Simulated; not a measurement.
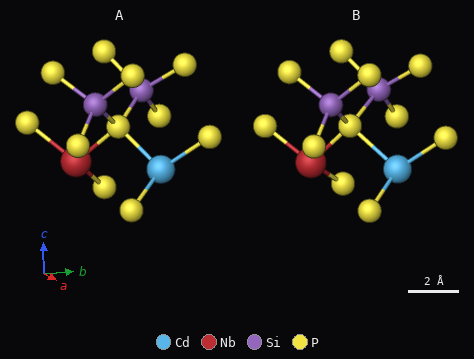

Two geometries of a defect cell of composition Cd15NbSi16P32 (cell charge +3), drawn at one scale. One is the start of a relaxation, the other its converged end. A ball-and-stick model of the atoms within 4.2 Å of the atom that moves most (axes of the cell of the calculation, reduced to other axes (origin shifted)), seen slightly off an axis. Lengths and directions refer to the drawn axes.

Computed with an electronic-structure code, DFT, PBEsol, PAW, plane waves. (plane-wave cutoff 420 eV; k-point mesh 1 × 1 × 1; mesh shifted by (0.25, 0.25, 0.25); collinear spin; atoms relaxed in a fixed cell; force threshold 0.03 eV/Å; at most 80 steps)

### Which one is relaxed?

Structure B is the relaxed one. The atoms of the start lie slightly off their symmetric places, so part of the fall in energy undoes that. The largest move is that of a P atom, 0.24 Å along [−1 −1 0]. By element the largest moves are P 0.24 Å, Si 0.12 Å, Cd 0.11 Å, Nb 0.10 Å. The cell doesn't change. Among the contacts that change: Cd–P 2.510 → 2.694 Å, Nb–P 2.582 → 2.426 Å, P–Si 2.240 → 2.352 Å, Nb–P 2.521 → 2.420 Å. Among the angles between lasting bonds that change: P–Si–P 110.7° → 103.7°, Cd–P–Si 113.0° → 106.2°, Cd–P–Si 107.0° → 101.0°. The energy falls by 0.936 eV per cell of the calculation in 4 geometry steps. The largest force component goes from 1.2 to 0.023 eV/Å. The program noted that the starting moments weren't kept.

Limits of the set-up: the cell is charged, on a uniform background, and energies carry no finite-size correction.

The PBEsol relaxation behind this (64 atoms in its input) needed 15 s (wall time) on one NVIDIA GB300 GPU, with 8 threads of Arm Neoverse V2. The command was `dft run in.yaml --threads 8 --pin off --max-ram 118750MiB --runs-dir r --events-out ev --progress --plain --backend cuda --devices 0,`. The host was shared, and the program was a development build.
